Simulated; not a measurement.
**AsGaH₆ (SMILES [GaH3-][AsH3+]): density, localisation and related maps**

```yaml
atoms:
  - { symbol: Ga, position_ang: [-0.4840, 0.1478, -1.4712] }
  - { symbol: As, position_ang: [0.3650, -0.1176, 1.0360] }
  - { symbol: H, position_ang: [0.4232, -0.9881, -2.0755] }
  - { symbol: H, position_ang: [-1.9965, -0.1669, -1.1676] }
  - { symbol: H, position_ang: [-0.0380, 1.6483, -1.6395] }
  - { symbol: H, position_ang: [1.0052, 1.0468, 1.7509] }
  - { symbol: H, position_ang: [1.4211, -1.1393, 1.3794] }
  - { symbol: H, position_ang: [-0.6038, -0.4881, 2.1319] }
```

Geometry: PBE0-D4/def2-TZVP.

All numbers below come from an electronic-structure code, RKS PBE0-D4/def2-TZVPP.

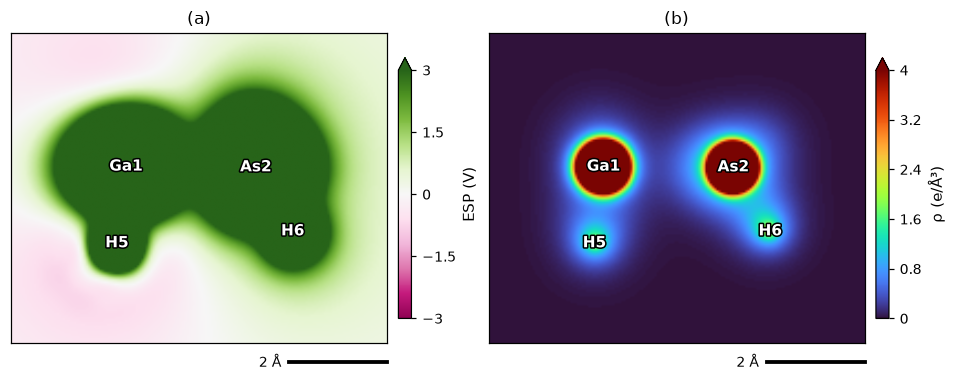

Figure 1. (a) electrostatic potential; (b) total electron density on the plane of atoms Ga1, As2 and H6.

What do the fields say about this system?

The section cuts through Ga, As and H sites.
Ga–As (2.66 Å): ρ at the midpoint is about 0.34 e/Å³, with its minimum of 0.29 e/Å³ about 1.1 Å from Ga.
As–H (1.51 Å): ρ at the midpoint is about 1.2 e/Å³.
Ga–H (1.57 Å): the density is about 0.96 e/Å³ at the midpoint.
In this plane, outside the dense part of the molecule, the potential is most negative (−0.8 V) near H5.

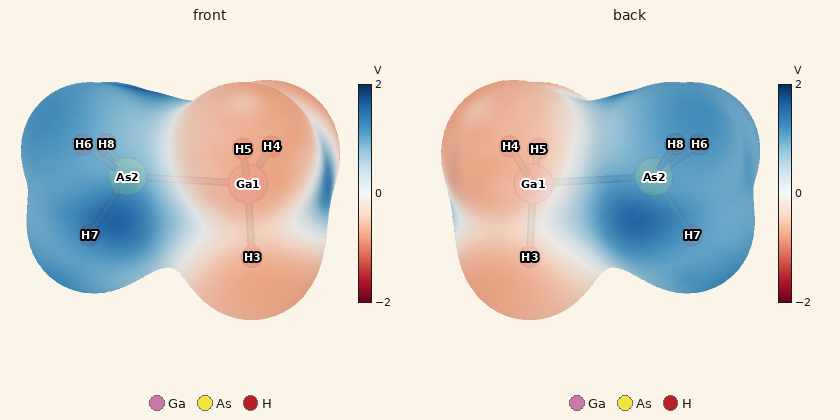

Figure 2. The molecular electrostatic potential painted on the density surface at 0.002 e/bohr³, seen from the front and from behind; the colour scale runs from red (negative) to blue (positive).

Which sites attract a positive test charge, and which a negative one?

A positive charge is drawn to the negative regions and a negative charge to the positive ones. The most negative region (about −0.8 V) lies over H3, H4 and H5, the most positive (about +1.6 V) over As2.

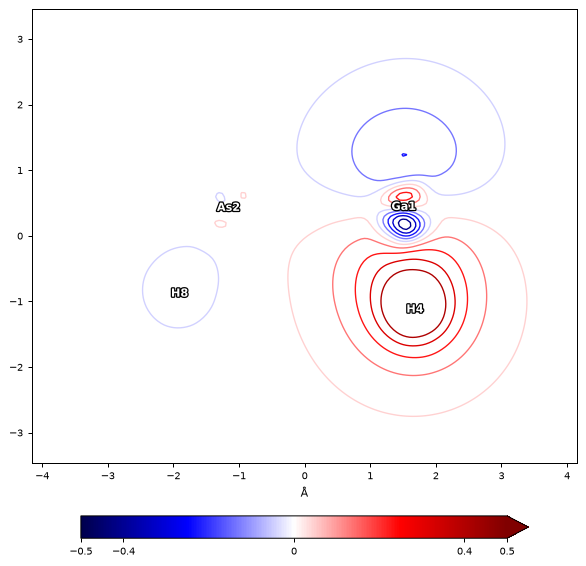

Figure 3. The HOMO on the plane of atoms As2, Ga1 and H4 (values in Å⁻³ᐟ²; the overall sign is arbitrary).

What is the character of this orbital?

Its weight (Hirshfeld) is mainly on Ga1 (about 40 %), H4 (about 35 %) and H5 (about 20 %). It is one of a degenerate set, so its orientation is arbitrary. Its energy is −7.92 eV.

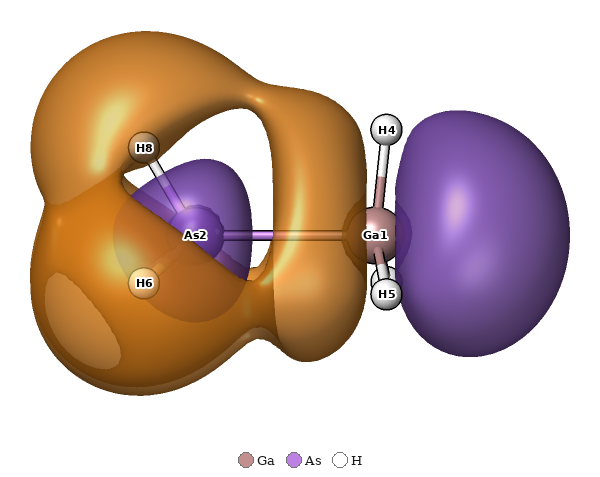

Figure 4. The LUMO at ±0.06 Å⁻³ᐟ² (orange and purple are the two phases), seen from one side.

Describe this orbital and give its energy.

Its weight (Hirshfeld) is mainly on Ga1 (about 35 %), As2 (about 25 %), H7 (about 10 %), H6 (about 10 %) and H8 (about 10 %). Its energy is −0.36 eV.

A run of the PBE0-D4/def2-TZVPP single point behind this (8 atoms in its input) took 3.3 s on 2 threads (processor not recorded). The program was a development build.
